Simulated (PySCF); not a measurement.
# Si2H4OF2 (SMILES O[SiH](F)[SiH2]F) at 5 levels

We compute a comparison of 5 runs (HF/STO-3G, TPSS/STO-3G, B3LYP/6-31G*, B3LYP/cc-pVDZ, M06-2X/pcseg-2) of Si2H4OF2. 

The results are computed with PySCF 2.14.0.

**1. The molecule**

Si2H4OF2: 9 atoms, total charge 0, spin state singlet. SMILES: `O[SiH](F)[SiH2]F`. Geometry: relaxed at PBE0-D4/def2-TZVP. This is one conformer, not always the lowest.

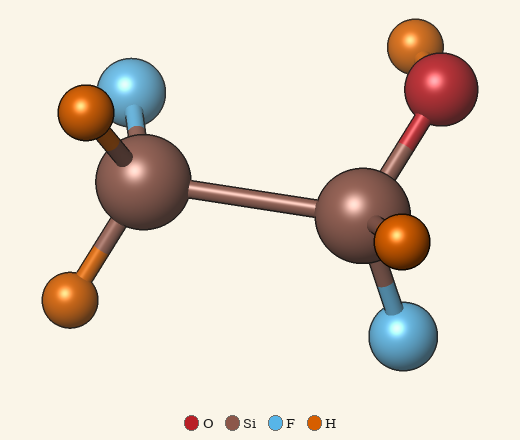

The structure, seen from a chosen angle (oxygen red, silicon brown, fluorine blue, hydrogen orange).

**2. Energy and gradient at HF/STO-3G (run 1)**

Contents of input.xyz:

```xyz
9
F2H4OSi2
O      0.844300     1.766700    -0.485000
Si     0.969400     0.137800    -0.453100
F      0.986700    -0.459700    -1.938500
Si    -0.894000    -0.772400     0.668300
F     -2.133900     0.202600     0.333800
H     -0.014200     2.154900    -0.665100
H      2.284600    -0.163900     0.153800
H     -1.253000    -2.143900     0.226600
H     -0.701500    -0.768300     2.142300
```

Contents of run.py:

```python
from pyscf import gto, scf

mol = gto.M(
    atom='input.xyz',
    verbose=3,
    basis='sto-3g',
    spin=0,
    max_memory=1860,
)

mf = scf.RHF(mol)
mf.conv_tol = 1e-10
mf.kernel()
if not mf.converged:
    mf = mf.newton().run(mf.mo_coeff, mf.mo_occ)

etot = mf.e_tot
print('Final energy', etot)
grad = mf.nuc_grad_method().kernel()
mf.analyze()
```

Command:

```console
OMP_NUM_THREADS=1 python run.py
```

Standard output:

```text
converged SCF energy = -843.500595827337
Final energy -843.5005958273366
--------------- RHF gradients ---------------
         x                y                z
0 O    -0.0359167932    -0.0194938132    -0.0036095385
1 Si     0.0069672005     0.0349868936    -0.0383323017
2 F    -0.0014613972     0.0010426663     0.0149999702
3 Si    -0.0325169261     0.0234669322    -0.0121626899
4 F     0.0154104237    -0.0087161459     0.0021408810
5 H     0.0260258290     0.0010495101     0.0063329670
6 H     0.0257093759    -0.0069597388     0.0099032097
7 H    -0.0084473851    -0.0274762700    -0.0098037172
8 H     0.0042296725     0.0020999658     0.0305312194
----------------------------------------------
**** MO energy ****
MO #1   energy= -68.0361859753805  occ= 2
MO #2   energy= -68.0009609900119  occ= 2
MO #3   energy= -25.8270572579027  occ= 2
MO #4   energy= -25.8233262886993  occ= 2
MO #5   energy= -20.1824867267572  occ= 2
MO #6   energy= -6.01993998523693  occ= 2
MO #7   energy= -5.98888166406862  occ= 2
MO #8   energy= -4.04546837980458  occ= 2
MO #9   energy= -4.04504148176099  occ= 2
MO #10  energy= -4.0445552657783   occ= 2
MO #11  energy= -4.01442200911214  occ= 2
MO #12  energy= -4.01375094212921  occ= 2
MO #13  energy= -4.01285285653093  occ= 2
MO #14  energy= -1.43992940768257  occ= 2
MO #15  energy= -1.43609316264712  occ= 2
MO #16  energy= -1.24858004179239  occ= 2
MO #17  energy= -0.709315003151837 occ= 2
MO #18  energy= -0.649370999967525 occ= 2
MO #19  energy= -0.546894378712976 occ= 2
MO #20  energy= -0.509475166136661 occ= 2
MO #21  energy= -0.49972493262588  occ= 2
MO #22  energy= -0.484393126852538 occ= 2
MO #23  energy= -0.462525463384478 occ= 2
MO #24  energy= -0.443174138303619 occ= 2
MO #25  energy= -0.431399530077939 occ= 2
MO #26  energy= -0.396205659889101 occ= 2
MO #27  energy= -0.38650532689944  occ= 2
MO #28  energy= -0.370006061415717 occ= 2
MO #29  energy= -0.288504814659286 occ= 2
MO #30  energy= 0.371525471260906  occ= 0
MO #31  energy= 0.446496855725895  occ= 0
MO #32  energy= 0.468694262995767  occ= 0
MO #33  energy= 0.516983079692746  occ= 0
MO #34  energy= 0.532746596468015  occ= 0
MO #35  energy= 0.612539314993215  occ= 0
MO #36  energy= 0.612618307312827  occ= 0
MO #37  energy= 0.752048622063801  occ= 0
 ** Mulliken atomic charges  **
charge of    0O =     -0.38446
charge of    1Si =      0.71494
charge of    2F =     -0.28232
charge of    3Si =      0.53910
charge of    4F =     -0.27297
charge of    5H =      0.12952
charge of    6H =     -0.15188
charge of    7H =     -0.14376
charge of    8H =     -0.14818
Dipole moment(X, Y, Z, Debye): -0.22418, -0.81225,  0.85873
```

It took 2.1 s on 1 thread of Arm Neoverse V1, shared host; peak memory 0.12 GiB.

**3. Energy and gradient at TPSS/STO-3G (run 2)**

Contents of run.py:

```python
# O[SiH](F)[SiH2]F
from pyscf import gto, dft

system = gto.M(
    atom='''
O      1.595496     3.338579    -0.916517
Si     1.831901     0.260404    -0.856235
F      1.864593    -0.868707    -3.663234
Si    -1.689415    -1.459624     1.262904
F     -4.032487     0.382859     0.630791
H     -0.026834     4.072171    -1.256857
H      4.317268    -0.309726     0.290640
H     -2.367827    -4.051384     0.428212
H     -1.325643    -1.451877     4.048360
''',
    unit='bohr',
    max_memory=1860,
    spin=0,
    verbose=4,
    basis='sto-3g',
)

ks = dft.RKS(system)
ks.xc = 'tpss'
ks.conv_tol = 1e-10
ks.grids.level = 5
ks.kernel()
if not ks.converged:
    ks = ks.newton().run(ks.mo_coeff, ks.mo_occ)

e_tot = ks.e_tot
print('Final energy', e_tot)
grad = ks.nuc_grad_method().kernel()
ks.analyze()
```

Command:

```console
OMP_NUM_THREADS=1 python run.py
```

Standard output:

```text
PySCF version 2.14.0

[... 80 lines left out ...]
converged SCF energy = -845.729951241606
[... 16 lines left out ...]
One-electron Energy =                -1793.343211712592847
[... 5 lines left out ...]
MO #1   energy= -64.9460775251913  occ= 2
[... 3 lines left out ...]
MO #5   energy= -18.5772030059615  occ= 2
[... 3 lines left out ...]
MO #9   energy= -3.26449786691975  occ= 2
[... 3 lines left out ...]
MO #13  energy= -3.2395368248486   occ= 2
[... 3 lines left out ...]
MO #17  energy= -0.456451514903952 occ= 2
[... 3 lines left out ...]
MO #21  energy= -0.274960103070278 occ= 2
[... 3 lines left out ...]
MO #25  energy= -0.146499950708689 occ= 2
[... 3 lines left out ...]
MO #29  energy= -0.0840621845483783 occ= 2
[... 3 lines left out ...]
MO #33  energy= 0.278281749430851  occ= 0
[... 3 lines left out ...]
MO #37  energy= 0.440699916949568  occ= 0
[... 10 lines left out ...]
pop of  1 Si 2px          1.99778
pop of  1 Si 2py          1.99833
pop of  1 Si 2pz          1.99836
pop of  1 Si 3px          0.89016
pop of  1 Si 3py          0.67399
pop of  1 Si 3pz          0.71284
pop of  2 F 1s            1.99995
pop of  2 F 2s            1.90230
pop of  2 F 2px           1.91343
pop of  2 F 2py           1.82900
pop of  2 F 2pz           1.53735
pop of  3 Si 1s           1.99999
pop of  3 Si 2s           1.99947
pop of  3 Si 3s           1.22145
pop of  3 Si 2px          1.99826
pop of  3 Si 2py          1.99799
pop of  3 Si 2pz          1.99786
pop of  3 Si 3px          0.75750
pop of  3 Si 3py          0.76634
pop of  3 Si 3pz          0.84869
pop of  4 F 1s            1.99995
pop of  4 F 2s            1.90322
pop of  4 F 2px           1.63134
pop of  4 F 2py           1.74554
pop of  4 F 2pz           1.89740
pop of  5 H 1s            0.86304
pop of  6 H 1s            1.14229
pop of  7 H 1s            1.13628
pop of  8 H 1s            1.13884
 ** Mulliken atomic charges  **
charge of    0O =     -0.31356
charge of    1Si =      0.54106
charge of    2F =     -0.18204
charge of    3Si =      0.41245
charge of    4F =     -0.17746
charge of    5H =      0.13696
charge of    6H =     -0.14229
charge of    7H =     -0.13628
charge of    8H =     -0.13884
Dipole moment(X, Y, Z, Debye): -0.55953, -0.05978,  0.08695
```

Run time: 22 s. Hardware: 1 thread of Arm Neoverse V1, shared host; peak memory 0.43 GiB.

Runs 3 to 4 aren't shown in full; the table further down has their settings and results.

**4. Energy and gradient at M06-2X/pcseg-2 (run 5)**

Contents of geometry.xyz:

```xyz
9
F2H4OSi2
O      0.844300     1.766700    -0.485000
Si     0.969400     0.137800    -0.453100
F      0.986700    -0.459700    -1.938500
Si    -0.894000    -0.772400     0.668300
F     -2.133900     0.202600     0.333800
H     -0.014200     2.154900    -0.665100
H      2.284600    -0.163900     0.153800
H     -1.253000    -2.143900     0.226600
H     -0.701500    -0.768300     2.142300
```

Contents of input.py:

```python
import pyscf.grad
from pyscf import gto, dft

mol = gto.Mole()
mol.atom = 'geometry.xyz'
mol.verbose = 4
mol.basis = 'pcseg-2'
mol.max_memory = 1860
mol.charge = 0
mol.build()

myscf = dft.RKS(mol)
myscf.xc = 'm06-2x'
myscf.grids.level = 5
myscf.conv_tol = 1e-10
myscf.kernel()
if not myscf.converged:
    myscf = myscf.newton().run(myscf.mo_coeff, myscf.mo_occ)

energy = myscf.e_tot
print('E(%s) = %.9f' % ('M06-2X', energy))
grad = myscf.Gradients().kernel()
myscf.analyze()
```

Command:

```console
OMP_NUM_THREADS=1 python input.py
```

Standard output:

```text
PySCF version 2.14.0

[... 107 lines left out ...]
MO #5   energy= -19.6455266187493  occ= 2
[... 18 lines left out ...]
MO #24  energy= -0.530588258073747 occ= 2
[... 18 lines left out ...]
MO #43  energy= 0.243828919009198  occ= 0
[... 18 lines left out ...]
MO #62  energy= 0.662259430225378  occ= 0
[... 18 lines left out ...]
MO #81  energy= 1.14637466035579   occ= 0
[... 18 lines left out ...]
MO #100 energy= 1.76021515879754   occ= 0
[... 18 lines left out ...]
MO #119 energy= 2.45199702622746   occ= 0
[... 18 lines left out ...]
MO #138 energy= 3.54123515547279   occ= 0
[... 18 lines left out ...]
MO #157 energy= 4.2068995905282    occ= 0
[... 18 lines left out ...]
MO #176 energy= 4.54362767778228   occ= 0
[... 18 lines left out ...]
MO #195 energy= 6.00387897914794   occ= 0
[... 18 lines left out ...]
MO #214 energy= 15.3144607497468   occ= 0
[... 187 lines left out ...]
pop of  6 H 3dx2-y2       0.00024
pop of  7 H 1s            1.08807
pop of  7 H 2s            0.00370
pop of  7 H 3s            0.00064
pop of  7 H 2px           0.00079
pop of  7 H 2py           0.00425
pop of  7 H 2pz           0.00069
pop of  7 H 3px           0.00004
pop of  7 H 3py           0.00015
pop of  7 H 3pz           0.00006
pop of  7 H 3dxy          0.00010
pop of  7 H 3dyz          0.00012
pop of  7 H 3dz^2         0.00007
pop of  7 H 3dxz          0.00002
pop of  7 H 3dx2-y2       0.00021
pop of  8 H 1s            1.09291
pop of  8 H 2s            0.00355
pop of  8 H 3s            0.00065
pop of  8 H 2px           0.00029
pop of  8 H 2py           0.00024
pop of  8 H 2pz           0.00512
pop of  8 H 3px           0.00006
pop of  8 H 3py           0.00004
pop of  8 H 3pz           0.00015
pop of  8 H 3dxy          0.00000
pop of  8 H 3dyz          0.00001
pop of  8 H 3dz^2         0.00047
pop of  8 H 3dxz          0.00003
pop of  8 H 3dx2-y2       0.00001
 ** Mulliken atomic charges  **
charge of    0O =     -0.75474
charge of    1Si =      1.08040
charge of    2F =     -0.52409
charge of    3Si =      0.69180
charge of    4F =     -0.52992
charge of    5H =      0.36069
charge of    6H =     -0.12169
charge of    7H =     -0.09891
charge of    8H =     -0.10354
Dipole moment(X, Y, Z, Debye): -0.17509, -0.46066,  1.19117
```

Run time: 8.3 min. Hardware: 1 thread of Arm Neoverse V1, shared host; peak memory 1.8 GiB.

**5. All runs side by side**

| run | level | integration grid | Cartesian functions | energy (Eh) | dipole moment (D) | HOMO energy (eV) | LUMO energy (eV) | wall time |
| --- | --- | --- | --- | --- | --- | --- | --- | --- |
| 1 | HF/STO-3G | – | no | -843.500596 | 1.20 | -7.85 | 10.11 | 2.1 s |
| 2 | TPSS/STO-3G | 5 | no | -845.729951 | 0.57 | -2.29 | 5.07 | 22 s |
| 3 | B3LYP/6-31G* (Cartesian functions) | 5 | yes | -856.445041 | 1.05 | -7.82 | -0.92 | 41 s |
| 4 | B3LYP/cc-pVDZ | 5 | no | -856.477516 | 1.03 | -7.86 | -0.92 | 44 s |
| 5 | M06-2X/pcseg-2 | 5 | no | -856.487256 | 1.29 | -9.51 | -0.45 | 8.3 min |

**6. Summary of results**

| quantity | value |
| --- | --- |
| run 5: total energy | -856.48726 Eh |
| run 5: dipole moment | 1.29 D |
| run 5: HOMO energy | -9.51 eV |
| run 5: LUMO energy | -0.45 eV |
| run 5: HOMO–LUMO gap | 9.06 eV |
| run 5: largest force on an atom | 0.225 eV/Å |

**Reading.** The dipole moment (its size) runs from 0.57 D (TPSS/STO-3G) to 1.29 D (M06-2X/pcseg-2). The two ends differ in method and basis. The HOMO–LUMO gap runs from 6.90 eV (B3LYP/6-31G*) to 17.96 eV (HF/STO-3G). Totals of different functionals can't be ranked against each other. In runs 1, 2 the basis is minimal, so the values are rough. All runs together took 10 min, the longest 8.3 min.
